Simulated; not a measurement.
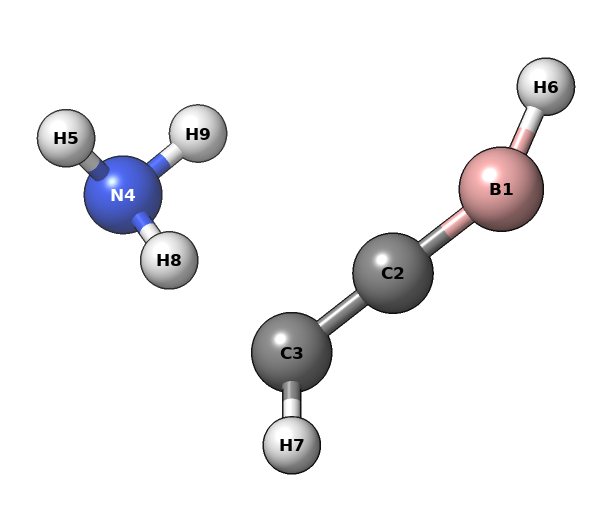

Numbered structure. Charge −1, singlet. Computed geometry: PBE-D4/def2-SVPD optimisation. No frequency run is at hand to confirm it as a minimum.

Give these bond angles: C2–B1–H6, B1–C2–C3, C2–C3–H7.

| angle | degrees |
| --- | --- |
| C2–B1–H6 | 143.1 |
| B1–C2–C3 | 179.7 |
| C2–C3–H7 | 118.3 |

Time and hardware: the run behind this (9 atoms in its input) took 58 s on 2 threads of Arm Neoverse V1. The host was shared, so the time is rough. The program was a development build.
